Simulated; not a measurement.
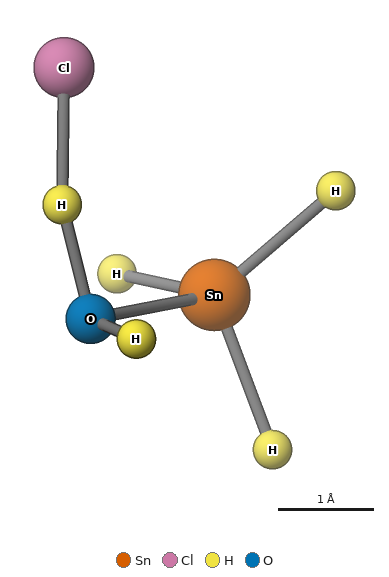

The starting structure (ball-and-stick view, seen at a tilt). Sticks mark near contacts.

Run report: SnH5ClO, molecular dynamics (part 1 of 3)

System: SnH5ClO.
Method: RKS PBE/def2-SVP.

It belongs to a series of runs on one base structure; here: dynamics from the highest image of the converged band.

**Input file**
```yaml
crystal:
  periodic: [false, false, false]
  atoms:
    - { symbol: Sn, position_ang: [-0.271761, 0.033266, -0.340611] }
    - { symbol: Cl, position_ang: [-0.380787, 0.788937, 2.643552] }
    - { symbol: H, position_ang: [1.110414, -0.797937, 0.243802] }
    - { symbol: H, position_ang: [-0.249485, 1.729035, -0.552695] }
    - { symbol: H, position_ang: [-0.859285, -0.759699, -1.774141] }
    - { symbol: O, position_ang: [-2.021761, -0.378922, 0.818389] }
    - { symbol: H, position_ang: [-2.178452, -1.337726, 0.939582] }
    - { symbol: H, position_ang: [-1.493084, 0.093349, 1.834022] }
basis:
  gaussian: { orbitals: def2-SVP }
hamiltonian:
  xc: pbe
md:
  timestep: 0.5
  n_steps: 200
  ensemble: nve
  temperature: 300.0
  initial_velocities: maxwell_boltzmann
  seed: 4641
```

Launched with:
```bash
dft run input.yaml --threads 1 --pin off --max-ram 2048MiB --backend cpu --events-out ev --progress --plain --runs-dir out
```

**The program's output**
```
Engine: dft, x86_64-unknown-linux-gnu
Functional definition: PBE
  parameter kappa = 0.804
  parameter beta = 0.06672455060314922
  exchange = pbe_x(kappa = kappa, mu = beta*pi^2/3)
  correlation = pbe_c(beta = beta)
919 factors; their error is unknown
mean field evaluation 1: about -20464.2096 eV, gradient 5.1e1 eV
mean field evaluation 2: about -20434.0942 eV, gradient 1.3e2 eV
mean field evaluation 4: about -20468.8857 eV, gradient 7.7e0 eV
mean field evaluation 8: about -20469.0489 eV, gradient 2.6e-1 eV
mean field evaluation 16: about -20469.0250 eV, gradient 5.6e-5 eV
mean field -20469.02500228 eV, -752.2227944305 hartree, gradient 5.6e-5 eV, S^2 0.000000; 0 other end points of the search recorded, 0 dependent functions left out
the calculation of the forces begins
reference -20469.02504036 eV, -752.2227958299 hartree; 26, 26 occupied and 57, 57 virtual orbitals, 919 factors
md step     0: t =     0.00 fs  T =   300.0 K  F+E_penalty+E_count = -20469.02500228 eV  E_kin = 0.232668 eV  conserved = -20468.79233429 eV  (25 SCF iters)
these checks for a lower state are left out or cut short: starts, cluster_reference, orbital_swaps, neighbouring_geometries, increment
919 factors; their error is unknown
mean field -20469.01891213 eV, -752.2225706213 hartree, gradient 1.4e-5 eV, S^2 0.000000; 0 other end points of the search recorded, 0 dependent functions left out
the calculation of the forces begins
reference -20469.01895014 eV, -752.2225720182 hartree; 26, 26 occupied and 57, 57 virtual orbitals, 919 factors
md step     1: t =     0.50 fs  T =   292.2 K  F+E_penalty+E_count = -20469.01891213 eV  E_kin = 0.226653 eV  conserved = -20468.79225873 eV  (26 SCF iters)
[... from here on the SCF iterations and repeated set-up lines of each step are left out, up to the last step ...]
md step     2: t =     1.00 fs  T =   272.2 K  F+E_penalty+E_count = -20469.00302163 eV  E_kin = 0.211073 eV  conserved = -20468.79194846 eV  (26 SCF iters)
md step     3: t =     1.50 fs  T =   245.9 K  F+E_penalty+E_count = -20468.98227636 eV  E_kin = 0.190734 eV  conserved = -20468.79154201 eV  (26 SCF iters)
md step     4: t =     2.00 fs  T =   221.4 K  F+E_penalty+E_count = -20468.96296947 eV  E_kin = 0.171699 eV  conserved = -20468.79127094 eV  (26 SCF iters)
md step     5: t =     2.50 fs  T =   203.7 K  F+E_penalty+E_count = -20468.94926788 eV  E_kin = 0.157977 eV  conserved = -20468.79129125 eV  (26 SCF iters)
md step     6: t =     3.00 fs  T =   192.6 K  F+E_penalty+E_count = -20468.94091513 eV  E_kin = 0.149365 eV  conserved = -20468.79154984 eV  (26 SCF iters)
md step     7: t =     3.50 fs  T =   183.3 K  F+E_penalty+E_count = -20468.93400421 eV  E_kin = 0.142169 eV  conserved = -20468.79183565 eV  (26 SCF iters)
md step     8: t =     4.00 fs  T =   170.4 K  F+E_penalty+E_count = -20468.92409471 eV  E_kin = 0.132137 eV  conserved = -20468.79195723 eV  (27 SCF iters)
md step     9: t =     4.50 fs  T =   151.2 K  F+E_penalty+E_count = -20468.90914023 eV  E_kin = 0.117280 eV  conserved = -20468.79185995 eV  (27 SCF iters)
md step    10: t =     5.00 fs  T =   127.4 K  F+E_penalty+E_count = -20468.89043966 eV  E_kin = 0.098827 eV  conserved = -20468.79161281 eV  (27 SCF iters)
md step    11: t =     5.50 fs  T =   103.6 K  F+E_penalty+E_count = -20468.87168711 eV  E_kin = 0.080356 eV  conserved = -20468.79133151 eV  (27 SCF iters)
md step    12: t =     6.00 fs  T =    85.2 K  F+E_penalty+E_count = -20468.85721162 eV  E_kin = 0.066094 eV  conserved = -20468.79111721 eV  (27 SCF iters)
md step    13: t =     6.50 fs  T =    76.5 K  F+E_penalty+E_count = -20468.85036511 eV  E_kin = 0.059333 eV  conserved = -20468.79103225 eV  (27 SCF iters)
md step    14: t =     7.00 fs  T =    79.2 K  F+E_penalty+E_count = -20468.85248733 eV  E_kin = 0.061388 eV  conserved = -20468.79109982 eV  (27 SCF iters)
md step    15: t =     7.50 fs  T =    91.8 K  F+E_penalty+E_count = -20468.86250973 eV  E_kin = 0.071203 eV  conserved = -20468.79130721 eV  (27 SCF iters)
md step    16: t =     8.00 fs  T =   110.3 K  F+E_penalty+E_count = -20468.87716914 eV  E_kin = 0.085565 eV  conserved = -20468.79160447 eV  (27 SCF iters)
md step    17: t =     8.50 fs  T =   128.9 K  F+E_penalty+E_count = -20468.89184374 eV  E_kin = 0.099942 eV  conserved = -20468.79190189 eV  (26 SCF iters)
md step    18: t =     9.00 fs  T =   141.7 K  F+E_penalty+E_count = -20468.90200893 eV  E_kin = 0.109928 eV  conserved = -20468.79208140 eV  (26 SCF iters)
md step    19: t =     9.50 fs  T =   145.7 K  F+E_penalty+E_count = -20468.90506942 eV  E_kin = 0.113026 eV  conserved = -20468.79204326 eV  (26 SCF iters)
md step    20: t =    10.00 fs  T =   141.9 K  F+E_penalty+E_count = -20468.90181767 eV  E_kin = 0.110035 eV  conserved = -20468.79178309 eV  (26 SCF iters)
md step    21: t =    10.50 fs  T =   135.3 K  F+E_penalty+E_count = -20468.89637349 eV  E_kin = 0.104930 eV  conserved = -20468.79144384 eV  (26 SCF iters)
md step    22: t =    11.00 fs  T =   132.4 K  F+E_penalty+E_count = -20468.89393952 eV  E_kin = 0.102685 eV  conserved = -20468.79125434 eV  (26 SCF iters)
md step    23: t =    11.50 fs  T =   136.7 K  F+E_penalty+E_count = -20468.89738232 eV  E_kin = 0.106027 eV  conserved = -20468.79135570 eV  (26 SCF iters)
md step    24: t =    12.00 fs  T =   146.3 K  F+E_penalty+E_count = -20468.90516048 eV  E_kin = 0.113484 eV  conserved = -20468.79167690 eV  (26 SCF iters)
md step    25: t =    12.50 fs  T =   155.2 K  F+E_penalty+E_count = -20468.91236348 eV  E_kin = 0.120364 eV  conserved = -20468.79199963 eV  (26 SCF iters)
md step    26: t =    13.00 fs  T =   157.1 K  F+E_penalty+E_count = -20468.91394534 eV  E_kin = 0.121808 eV  conserved = -20468.79213726 eV  (26 SCF iters)
md step    27: t =    13.50 fs  T =   149.0 K  F+E_penalty+E_count = -20468.90758578 eV  E_kin = 0.115542 eV  conserved = -20468.79204407 eV  (26 SCF iters)
md step    28: t =    14.00 fs  T =   132.4 K  F+E_penalty+E_count = -20468.89451012 eV  E_kin = 0.102716 eV  conserved = -20468.79179397 eV  (26 SCF iters)
md step    29: t =    14.50 fs  T =   112.1 K  F+E_penalty+E_count = -20468.87845967 eV  E_kin = 0.086957 eV  conserved = -20468.79150262 eV  (26 SCF iters)
md step    30: t =    15.00 fs  T =    93.7 K  F+E_penalty+E_count = -20468.86392567 eV  E_kin = 0.072657 eV  conserved = -20468.79126894 eV  (26 SCF iters)
md step    31: t =    15.50 fs  T =    81.8 K  F+E_penalty+E_count = -20468.85456939 eV  E_kin = 0.063416 eV  conserved = -20468.79115385 eV  (26 SCF iters)
md step    32: t =    16.00 fs  T =    78.7 K  F+E_penalty+E_count = -20468.85221456 eV  E_kin = 0.061035 eV  conserved = -20468.79117945 eV  (27 SCF iters)
md step    33: t =    16.50 fs  T =    84.0 K  F+E_penalty+E_count = -20468.85645948 eV  E_kin = 0.065124 eV  conserved = -20468.79133505 eV  (27 SCF iters)
md step    34: t =    17.00 fs  T =    94.5 K  F+E_penalty+E_count = -20468.86486527 eV  E_kin = 0.073291 eV  conserved = -20468.79157414 eV  (27 SCF iters)
md step    35: t =    17.50 fs  T =   105.6 K  F+E_penalty+E_count = -20468.87373940 eV  E_kin = 0.081927 eV  conserved = -20468.79181204 eV  (27 SCF iters)
md step    36: t =    18.00 fs  T =   112.9 K  F+E_penalty+E_count = -20468.87951360 eV  E_kin = 0.087577 eV  conserved = -20468.79193664 eV  (27 SCF iters)
md step    37: t =    18.50 fs  T =   114.3 K  F+E_penalty+E_count = -20468.88048286 eV  E_kin = 0.088629 eV  conserved = -20468.79185395 eV  (27 SCF iters)
md step    38: t =    19.00 fs  T =   111.7 K  F+E_penalty+E_count = -20468.87817121 eV  E_kin = 0.086607 eV  conserved = -20468.79156416 eV  (26 SCF iters)
md step    39: t =    19.50 fs  T =   110.9 K  F+E_penalty+E_count = -20468.87719326 eV  E_kin = 0.085980 eV  conserved = -20468.79121373 eV  (27 SCF iters)
md step    40: t =    20.00 fs  T =   118.5 K  F+E_penalty+E_count = -20468.88294604 eV  E_kin = 0.091911 eV  conserved = -20468.79103475 eV  (27 SCF iters)
md step    41: t =    20.50 fs  T =   137.9 K  F+E_penalty+E_count = -20468.89813396 eV  E_kin = 0.106963 eV  conserved = -20468.79117103 eV  (27 SCF iters)
md step    42: t =    21.00 fs  T =   166.5 K  F+E_penalty+E_count = -20468.92065959 eV  E_kin = 0.129110 eV  conserved = -20468.79155003 eV  (27 SCF iters)
md step    43: t =    21.50 fs  T =   196.9 K  F+E_penalty+E_count = -20468.94468867 eV  E_kin = 0.152741 eV  conserved = -20468.79194769 eV  (27 SCF iters)
md step    44: t =    22.00 fs  T =   221.5 K  F+E_penalty+E_count = -20468.96399085 eV  E_kin = 0.171824 eV  conserved = -20468.79216653 eV  (27 SCF iters)
md step    45: t =    22.50 fs  T =   235.7 K  F+E_penalty+E_count = -20468.97496743 eV  E_kin = 0.182817 eV  conserved = -20468.79215049 eV  (27 SCF iters)
md step    46: t =    23.00 fs  T =   239.4 K  F+E_penalty+E_count = -20468.97763042 eV  E_kin = 0.185664 eV  conserved = -20468.79196631 eV  (27 SCF iters)
md step    47: t =    23.50 fs  T =   235.9 K  F+E_penalty+E_count = -20468.97468550 eV  E_kin = 0.182959 eV  conserved = -20468.79172626 eV  (27 SCF iters)
md step    48: t =    24.00 fs  T =   229.9 K  F+E_penalty+E_count = -20468.96982547 eV  E_kin = 0.178298 eV  conserved = -20468.79152721 eV  (27 SCF iters)
md step    49: t =    24.50 fs  T =   225.3 K  F+E_penalty+E_count = -20468.96617387 eV  E_kin = 0.174744 eV  conserved = -20468.79142979 eV  (26 SCF iters)
md step    50: t =    25.00 fs  T =   224.1 K  F+E_penalty+E_count = -20468.96527456 eV  E_kin = 0.173816 eV  conserved = -20468.79145855 eV  (26 SCF iters)
md step    51: t =    25.50 fs  T =   225.7 K  F+E_penalty+E_count = -20468.96667338 eV  E_kin = 0.175068 eV  conserved = -20468.79160519 eV  (26 SCF iters)
md step    52: t =    26.00 fs  T =   227.2 K  F+E_penalty+E_count = -20468.96805556 eV  E_kin = 0.176227 eV  conserved = -20468.79182824 eV  (26 SCF iters)
md step    53: t =    26.50 fs  T =   224.2 K  F+E_penalty+E_count = -20468.96594922 eV  E_kin = 0.173901 eV  conserved = -20468.79204851 eV  (26 SCF iters)
md step    54: t =    27.00 fs  T =   212.6 K  F+E_penalty+E_count = -20468.95702080 eV  E_kin = 0.164864 eV  conserved = -20468.79215674 eV  (26 SCF iters)
md step    55: t =    27.50 fs  T =   190.5 K  F+E_penalty+E_count = -20468.93978552 eV  E_kin = 0.147732 eV  conserved = -20468.79205304 eV  (26 SCF iters)
md step    56: t =    28.00 fs  T =   160.3 K  F+E_penalty+E_count = -20468.91608085 eV  E_kin = 0.124360 eV  conserved = -20468.79172100 eV  (26 SCF iters)
md step    57: t =    28.50 fs  T =   128.8 K  F+E_penalty+E_count = -20468.89119009 eV  E_kin = 0.099901 eV  conserved = -20468.79128941 eV  (26 SCF iters)
md step    58: t =    29.00 fs  T =   104.2 K  F+E_penalty+E_count = -20468.87179229 eV  E_kin = 0.080801 eV  conserved = -20468.79099174 eV  (26 SCF iters)
md step    59: t =    29.50 fs  T =    92.1 K  F+E_penalty+E_count = -20468.86244787 eV  E_kin = 0.071446 eV  conserved = -20468.79100192 eV  (27 SCF iters)
md step    60: t =    30.00 fs  T =    92.5 K  F+E_penalty+E_count = -20468.86303113 eV  E_kin = 0.071744 eV  conserved = -20468.79128694 eV  (27 SCF iters)
md step    61: t =    30.50 fs  T =   100.0 K  F+E_penalty+E_count = -20468.86920313 eV  E_kin = 0.077563 eV  conserved = -20468.79164010 eV  (27 SCF iters)
md step    62: t =    31.00 fs  T =   107.8 K  F+E_penalty+E_count = -20468.87546104 eV  E_kin = 0.083606 eV  conserved = -20468.79185534 eV  (26 SCF iters)
md step    63: t =    31.50 fs  T =   111.4 K  F+E_penalty+E_count = -20468.87827616 eV  E_kin = 0.086419 eV  conserved = -20468.79185727 eV  (26 SCF iters)
md step    64: t =    32.00 fs  T =   110.5 K  F+E_penalty+E_count = -20468.87736202 eV  E_kin = 0.085663 eV  conserved = -20468.79169893 eV  (26 SCF iters)
md step    65: t =    32.50 fs  T =   107.7 K  F+E_penalty+E_count = -20468.87498189 eV  E_kin = 0.083495 eV  conserved = -20468.79148708 eV  (26 SCF iters)
md step    66: t =    33.00 fs  T =   107.0 K  F+E_penalty+E_count = -20468.87434048 eV  E_kin = 0.083022 eV  conserved = -20468.79131866 eV  (27 SCF iters)
md step    67: t =    33.50 fs  T =   111.9 K  F+E_penalty+E_count = -20468.87804583 eV  E_kin = 0.086792 eV  conserved = -20468.79125425 eV  (27 SCF iters)
md step    68: t =    34.00 fs  T =   123.5 K  F+E_penalty+E_count = -20468.88710145 eV  E_kin = 0.095784 eV  conserved = -20468.79131757 eV  (27 SCF iters)
md step    69: t =    34.50 fs  T =   140.5 K  F+E_penalty+E_count = -20468.90049521 eV  E_kin = 0.108995 eV  conserved = -20468.79150000 eV  (27 SCF iters)
md step    70: t =    35.00 fs  T =   159.3 K  F+E_penalty+E_count = -20468.91533988 eV  E_kin = 0.123579 eV  conserved = -20468.79176042 eV  (27 SCF iters)
md step    71: t =    35.50 fs  T =   174.8 K  F+E_penalty+E_count = -20468.92756252 eV  E_kin = 0.135540 eV  conserved = -20468.79202286 eV  (26 SCF iters)
md step    72: t =    36.00 fs  T =   181.8 K  F+E_penalty+E_count = -20468.93315389 eV  E_kin = 0.140973 eV  conserved = -20468.79218137 eV  (26 SCF iters)
md step    73: t =    36.50 fs  T =   177.5 K  F+E_penalty+E_count = -20468.92982717 eV  E_kin = 0.137691 eV  conserved = -20468.79213653 eV  (26 SCF iters)
md step    74: t =    37.00 fs  T =   163.3 K  F+E_penalty+E_count = -20468.91849408 eV  E_kin = 0.126631 eV  conserved = -20468.79186323 eV  (26 SCF iters)
md step    75: t =    37.50 fs  T =   144.5 K  F+E_penalty+E_count = -20468.90352870 eV  E_kin = 0.112056 eV  conserved = -20468.79147231 eV  (26 SCF iters)
md step    76: t =    38.00 fs  T =   128.7 K  F+E_penalty+E_count = -20468.89098922 eV  E_kin = 0.099809 eV  conserved = -20468.79118032 eV  (26 SCF iters)
md step    77: t =    38.50 fs  T =   121.4 K  F+E_penalty+E_count = -20468.88533836 eV  E_kin = 0.094175 eV  conserved = -20468.79116346 eV  (26 SCF iters)
md step    78: t =    39.00 fs  T =   123.1 K  F+E_penalty+E_count = -20468.88684388 eV  E_kin = 0.095435 eV  conserved = -20468.79140920 eV  (26 SCF iters)
md step    79: t =    39.50 fs  T =   129.0 K  F+E_penalty+E_count = -20468.89175827 eV  E_kin = 0.100028 eV  conserved = -20468.79173069 eV  (26 SCF iters)
md step    80: t =    40.00 fs  T =   133.0 K  F+E_penalty+E_count = -20468.89507972 eV  E_kin = 0.103155 eV  conserved = -20468.79192484 eV  (26 SCF iters)
md step    81: t =    40.50 fs  T =   131.2 K  F+E_penalty+E_count = -20468.89363377 eV  E_kin = 0.101728 eV  conserved = -20468.79190616 eV  (27 SCF iters)
md step    82: t =    41.00 fs  T =   123.5 K  F+E_penalty+E_count = -20468.88747794 eV  E_kin = 0.095760 eV  conserved = -20468.79171776 eV  (27 SCF iters)
md step    83: t =    41.50 fs  T =   113.3 K  F+E_penalty+E_count = -20468.87935705 eV  E_kin = 0.087893 eV  conserved = -20468.79146409 eV  (27 SCF iters)
md step    84: t =    42.00 fs  T =   105.6 K  F+E_penalty+E_count = -20468.87313750 eV  E_kin = 0.081891 eV  conserved = -20468.79124656 eV  (27 SCF iters)
md step    85: t =    42.50 fs  T =   104.5 K  F+E_penalty+E_count = -20468.87220567 eV  E_kin = 0.081072 eV  conserved = -20468.79113369 eV  (27 SCF iters)
md step    86: t =    43.00 fs  T =   112.4 K  F+E_penalty+E_count = -20468.87834020 eV  E_kin = 0.087183 eV  conserved = -20468.79115722 eV  (27 SCF iters)
md step    87: t =    43.50 fs  T =   128.8 K  F+E_penalty+E_count = -20468.89117117 eV  E_kin = 0.099855 eV  conserved = -20468.79131603 eV  (27 SCF iters)
md step    88: t =    44.00 fs  T =   150.4 K  F+E_penalty+E_count = -20468.90820092 eV  E_kin = 0.116625 eV  conserved = -20468.79157545 eV  (27 SCF iters)
md step    89: t =    44.50 fs  T =   172.2 K  F+E_penalty+E_count = -20468.92539344 eV  E_kin = 0.133530 eV  conserved = -20468.79186318 eV  (26 SCF iters)
md step    90: t =    45.00 fs  T =   188.6 K  F+E_penalty+E_count = -20468.93836542 eV  E_kin = 0.146293 eV  conserved = -20468.79207263 eV  (26 SCF iters)
```

Run time: the PBE/def2-SVP dynamics run behind this (8 atoms in its input) needed 7.3 min of wall time on one thread of AMD EPYC 7R43 (Zen 3), with a peak memory of 0.14 GiB. The host was shared with other jobs. The program was a development build.
